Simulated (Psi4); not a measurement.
## Polarizability calculation, with input and output: SiH$_{5}$ (charge −1)

SiH$_{5}$, charge −1, SMILES [H][Si-]([H])([H])([H])[H], computed with PW86PBE/aug-cc-pV(T+d)Z, RKS (Psi4 1.11).

Some settings of this run were made unusual or wrong on purpose. The geometry comes from this level: GFN2-xTB.

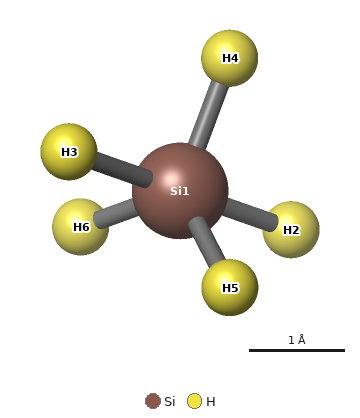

The structure (ball-and-stick view, seen at a tilt; atoms are numbered from 1 in the order of the input). Bond lengths as drawn: H–Si 1.49 to 1.64 Å.

Input (input.dat)
```
memory 1600 MB

molecule m {
  -1 1
  Si    -0.000240     0.000230     0.001470
  H     -0.019890    -0.007790     1.639910
  H      0.021790     0.007860    -1.642440
  H      1.490630     0.011850     0.019200
  H     -0.757550     1.285100    -0.002620
  H     -0.734730    -1.297250    -0.015520
}

set {
  basis aug-cc-pV(T+d)Z
  scf_type mem_df
  dft_radial_points 12
  dft_spherical_points 14
  maxiter 60
}

E, wfn = properties('pw86pbe', properties=['dipole_polarizabilities'], return_wfn=True)
```

Launched with:
```bash
psi4 input.dat output.dat -n 1
```

What the program printed
```
Psi4 1.11 release

   => Loading Basis Set <=

    Name: AUG-CC-PV(T+D)Z
    Role: ORBITAL
    Keyword: BASIS

         ---------------------------------------------------------
                                   SCF
                              RKS Reference
                        1 Threads,   1525 MiB Core
         ---------------------------------------------------------

  ==> Geometry <==

    Molecular point group: c1
    Full point group: C1

    Geometry (in Angstrom), charge = -1, multiplicity = 1:

       Center              X                  Y                   Z               Mass
    ------------   -----------------  -----------------  -----------------  -----------------
         SI          -0.000044261692     0.000042124920     0.000269233186    27.976926534650
         H           -0.019694261692    -0.007977875080     1.638709233186     1.007825032230
         H            0.021985738308     0.007672124920    -1.643640766814     1.007825032230
         H            1.490825738308     0.011662124920     0.017999233186     1.007825032230
         H           -0.757354261692     1.284912124920    -0.003820766814     1.007825032230
         H           -0.734534261692    -1.297437875080    -0.016720766814     1.007825032230

  Running in c1 symmetry.

  Rotational constants: A =      2.50746  B =      1.91806  C =      1.91689 [cm^-1]
  Rotational constants: A =  75171.82605  B =  57501.97236  C =  57467.01053 [MHz]
  Nuclear repulsion =   26.139781458618401

  Charge       = -1
  Multiplicity = 1
  Electrons    = 20
  Nalpha       = 10
  Nbeta        = 10

  ==> Algorithm <==

  SCF Algorithm Type is MEM_DF.
  DIIS enabled.
  MOM disabled.
  Fractional occupation disabled.
  Guess Type is SAD.
  Energy threshold   = 1.00e-06
  Density threshold  = 1.00e-06
  Integral threshold = 1.00e-12

  ==> Primary Basis <==

  Basis Set: AUG-CC-PV(T+D)Z
    Blend: AUG-CC-PV(T+D)Z
    Number of shells: 62
    Number of basis functions: 170
    Number of Cartesian functions: 190
    Spherical Harmonics?: true
    Max angular momentum: 3

  ==> DFT Potential <==

   => LibXC <=

    Version 7.1.2

   => Composite Functional: PW86PBE <=

    PW86PBE GGA Exchange-Correlation Functional

    Deriv               =              1
    GGA                 =           TRUE
    Meta                =          FALSE

    Exchange Hybrid     =          FALSE
    MP2 Hybrid          =          FALSE

   => Exchange Functionals <=

    1.0000    XC_GGA_X_PW86

   => Correlation Functionals <=

    1.0000     XC_GGA_C_PBE

   => LibXC Density Thresholds  <==

    XC_GGA_C_PBE:  1.00E-12
    XC_GGA_X_PW86:  1.00E-15

   => Molecular Quadrature <=

    Radial Scheme          =       TREUTLER
    Pruning Scheme         =           NONE
    Nuclear Scheme         =       TREUTLER

    Blocking Scheme        =         OCTREE
    BS radius alpha        =              1
    Pruning alpha          =              1
    Radial Points          =             12
    Spherical Points       =             14
    Total Points           =            993
    Total Blocks           =             17
    Max Points             =             97
    Max Functions          =            170
    Weights Tolerance      =       1.00E-15

   => Loading Basis Set <=

    Name: (AUG-CC-PV(T+D)Z AUX)
    Role: JKFIT
    Keyword: DF_BASIS_SCF

  ==> Integral Setup <==

  DFHelper Memory: AOs need 0.088 GiB; user supplied 1.113 GiB.
  SCF_SUBTYPE=INCORE selected. In-core MEM_DF algorithm will be used.
  Using in-core AOs.

  ==> MemDFJK: Density-Fitted J/K Matrices <==

    J tasked:                   Yes
    K tasked:                    No
    wK tasked:                   No
    Memory [MiB]:              1139
    Algorithm:                 Core
    Schwarz Cutoff:           1E-12
    Mask sparsity (%):       0.0000
    Fitting Condition:        1E-10

   => Auxiliary Basis Set <=

  Basis Set: (AUG-CC-PV(T+D)Z AUX)
    Blend: AUG-CC-PVTZ-JKFIT
    Number of shells: 112
    Number of basis functions: 376
    Number of Cartesian functions: 455
    Spherical Harmonics?: true
    Max angular momentum: 4

  Cached 100.0% of DFT collocation blocks in 0.005 [GiB].

  Minimum eigenvalue in the overlap matrix is 1.2238585220E-05.
  Reciprocal condition number of the overlap matrix is 1.1667089618E-06.
    Using symmetric orthogonalization.

  ==> Pre-Iterations <==

  SCF Guess: Superposition of Atomic Densities via on-the-fly atomic UHF (no occupation information).

   -------------------------
    Irrep   Nso     Nmo
   -------------------------
     A        170     170
   -------------------------
    Total     170     170
   -------------------------

  ==> Iterations <==

                           Total Energy        Delta E     RMS |[F,P]|

   @DF-RKS iter SAD:  -292.13296645440488   -2.92133e+02   0.00000e+00
   @DF-RKS iter   1:  -292.27617700043641   -1.43211e-01   3.17895e-03 ADIIS/DIIS
   @DF-RKS iter   2:  -291.69566524993598    5.80512e-01   4.51694e-03 ADIIS/DIIS
   @DF-RKS iter   3:  -292.48032854533170   -7.84663e-01   7.04048e-04 ADIIS/DIIS
   @DF-RKS iter   4:  -292.49746380340196   -1.71353e-02   2.12988e-04 ADIIS/DIIS
   @DF-RKS iter   5:  -292.49847860728988   -1.01480e-03   5.93105e-05 DIIS
   @DF-RKS iter   6:  -292.49857837368154   -9.97664e-05   1.80207e-05 DIIS
   @DF-RKS iter   7:  -292.49858562895975   -7.25528e-06   6.67849e-06 DIIS
   @DF-RKS iter   8:  -292.49858677076065   -1.14180e-06   1.17994e-06 DIIS
   @DF-RKS iter   9:  -292.49858680376065   -3.30000e-08   3.04039e-07 DIIS
  Energy and wave function converged.

  ==> Post-Iterations <==

   Electrons on quadrature grid:
      Ntotal   =   20.1901193706 ; deviation = 1.901e-01

   WARNING: large deviation in the electron count on grid detected. Check grid size!    Orbital Energies [Eh]
    ---------------------

    Doubly Occupied:

       1A    -65.249904     2A     -4.826277     3A     -3.220307
       4A     -3.219448     5A     -3.218959     6A     -0.289559
       7A     -0.125393     8A     -0.120275     9A     -0.075588
      10A      0.043002

    Virtual:

      11A      0.109273    12A      0.135654    13A      0.136088
      14A      0.139031    15A      0.142925    16A      0.149051
      17A      0.156073    18A      0.179541    19A      0.195271
      20A      0.195284    21A      0.204183    22A      0.205114
      23A      0.212969    24A      0.286914    25A      0.292979
      26A      0.308886    27A      0.310803    28A      0.319914
      29A      0.327673    30A      0.328882    31A      0.332184
      32A      0.337084    33A      0.344026    34A      0.350014
      35A      0.375520    36A      0.387219    37A      0.408841
      38A      0.422681    39A      0.433256    40A      0.455279
      41A      0.489845    42A      0.493131    43A      0.506550
      44A      0.507476    45A      0.525020    46A      0.533084
      47A      0.539017    48A      0.575753    49A      0.605060
      50A      0.610672    51A      0.633169    52A      0.646026
      53A      0.650576    54A      0.660347    55A      0.667058
      56A      0.672880    57A      0.685047    58A      0.693985
      59A      0.794091    60A      0.853559    61A      0.873497
      62A      0.888826    63A      0.917276    64A      0.946897
      65A      0.968355    66A      0.980140    67A      0.988299
      68A      1.016220    69A      1.043162    70A      1.066810
      71A      1.066928    72A      1.079874    73A      1.085455
      74A      1.087992    75A      1.099191    76A      1.105138
      77A      1.110937    78A      1.141993    79A      1.143680
      80A      1.150207    81A      1.152716    82A      1.195079
      83A      1.208909    84A      1.211053    85A      1.248337
      86A      1.267171    87A      1.307249    88A      1.309477
      89A      1.325135    90A      1.347058    91A      1.378990
      92A      1.383171    93A      1.396111    94A      1.429873
      95A      1.436354    96A      1.441428    97A      1.448489
      98A      1.468643    99A      1.509305   100A      1.552301
     101A      1.556386   102A      1.621967   103A      1.724958
     104A      1.735173   105A      1.763895   106A      1.847616
     107A      1.889266   108A      1.923402   109A      1.946741
     110A      1.997433   111A      2.012357   112A      2.064328
     113A      2.084807   114A      2.138327   115A      2.275925
     116A      2.297120   117A      2.834023   118A      2.858335
     119A      2.943470   120A      3.174341   121A      3.327262
     122A      3.357307   123A      3.454219   124A      3.646018
     125A      3.782721   126A      3.788466   127A      3.808935
     128A      3.835429   129A      3.847473   130A      3.850772
     131A      3.872284   132A      3.875918   133A      3.892128
     134A      3.900000   135A      3.926106   136A      3.938905
     137A      3.985853   138A      3.993568   139A      4.008717
     140A      4.011387   141A      4.101376   142A      4.111443
     143A      4.134052   144A      4.142881   145A      4.163322
     146A      4.251483   147A      4.292804   148A      4.316451
     149A      4.322923   150A      4.323116   151A      4.338222
     152A      4.441118   153A      4.443998   154A      4.475139
     155A      4.493085   156A      4.512334   157A      4.521944
     158A      4.643642   159A      4.667071   160A      4.744083
     161A      4.778582   162A      4.798897   163A      4.841951
     164A      5.081516   165A      5.101904   166A      5.632431
     167A      5.758579   168A      5.852908   169A      6.197742
     170A      8.298702

    Final Occupation by Irrep:
              A
    DOCC [    10 ]
    NA   [    10 ]
    NB   [    10 ]

  @DF-RKS Final Energy:  -292.49858680376065

   => Energetics <=

    Nuclear Repulsion Energy =             26.1397814586184012
    One-Electron Energy =                -460.1777033172568281
    Two-Electron Energy =                 164.5124774820001221
    DFT Exchange-Correlation Energy =     -22.9731424271223510
    Empirical Dispersion Energy =           0.0000000000000000
    VV10 Nonlocal Energy =                  0.0000000000000000
    Total Energy =                       -292.4985868037606451

Computation Completed

Properties will be evaluated at   0.000000,   0.000000,   0.000000 [a0]

Properties computed using the PW86PBE density matrix

 Multipole Moments:

 ------------------------------------------------------------------------------------
     Multipole            Electronic (a.u.)      Nuclear  (a.u.)        Total (a.u.)
 ------------------------------------------------------------------------------------

 L = 1.  Multiply by 2.5417464519 to convert [e a0] to [Debye]
 Dipole X            :          0.0619244            0.0011509            0.0630753
 Dipole Y            :          0.0396621           -0.0010953            0.0385668
 Dipole Z            :          0.0257375           -0.0070006            0.0187369
 Magnitude           :                                                    0.0762691

 ------------------------------------------------------------------------------------

         ---------------------------------------------------------
                       CPSCF Linear Response Solver
         ---------------------------------------------------------

   ==> Requested Responses <==

    Dipole polarizabilities

   ==> Coupled-Perturbed RKS Solver <==

    Maxiter             =         100
    Convergence         =   1.000E-06
    Number of equations =           3
   -----------------------------------------------------
     Iter   Residual RMS      Max RMS  Remain  Time [s]
   -----------------------------------------------------
    Guess      2.860e+00    2.897e+00       3         0
        1      8.742e-01    9.535e-01       3         0
        2      2.701e-01    3.687e-01       3         0
        3      5.918e-02    8.796e-02       3         0
        4      1.263e-02    1.768e-02       3         0
        5      3.333e-03    5.527e-03       3         0
        6      1.116e-03    2.055e-03       3         1
        7      3.176e-04    4.595e-04       3         1
        8      7.095e-05    1.156e-04       3         1
        9      1.538e-05    2.194e-05       3         1
       10      2.961e-06    3.114e-06       3         1
       11      8.973e-07    1.133e-06       1         1
       12      5.827e-07    1.890e-07       0         1
   -----------------------------------------------------

    Solver has converged.

   ==> Response Properties <==

    => Dipole polarizabilities <=

              X          Y          Z
    ----- ---------- ---------- ----------
      X     57.12935    0.45220   -1.01342
      Y      0.45220   56.81322   -0.37841
      Z     -1.01341   -0.37841  134.56006

	total time  =          4 seconds =       0.07 minutes

    Psi4 run time: 0:00:03.80
```

What the run reported

| quantity | value |
| --- | --- |
| outcome | converged |
| total energy | −292.498587 hartree |
| basis functions | 170 |
| HOMO | 1.17 eV |
| LUMO | 2.97 eV |
| hardware | 1 thread of Intel Xeon @ 2.90GHz (Ice Lake), 12 GiB of memory available, shared host |
| wall time | 5.4 s |
| peak memory | 0.36 GiB |

Some settings of this run were drawn to be unusual or wrong (dft_radial_points set to 12; dft_spherical_points set to 14; maxiter set to 60). It converged; results that depend on the unusual settings are not reference values. Also noted for this run: unbound anion.
